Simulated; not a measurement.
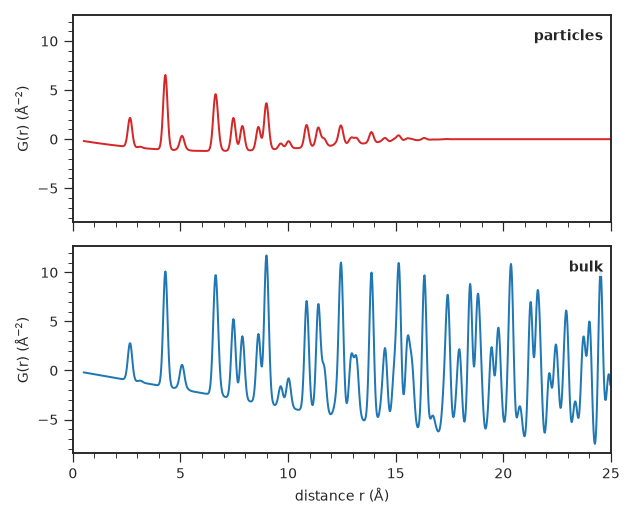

Computed X-ray G(r), with each pair weighted by the product of the atomic numbers (X-ray weights at Q = 0) and a uniform peak width σ = 0.10 Å, for spherical particles of RaF2 with the bulk structure: the bulk G(r) is multiplied by the envelope of a sphere of diameter D, 1 − 3r/2D + r³/2D³, with no surface relaxation. The number density is 0.0305 atoms per Å³. Basis of the simulation: the geometry relaxed at fixed volume with DFT PBEsol, scalar-relativistic, plane waves, PAW; the starting structure was generated, so it need not be a known form of this composition.

> How large are the particles?

About 18 Å (1.8 nm): the signal is half of the bulk amplitude at r ≈ 6.2 Å and vanishes at r = D, fading from view somewhat earlier.

> Roughly how many atoms does one particle hold?

About 93 (number density 0.0305 Å⁻³ times πD³/6).

Timing: the PBEsol fixed-volume relaxation behind this (3 atoms in its input) took 5.5 s (wall time) on 4 threads (processor not recorded). The program was a development build.
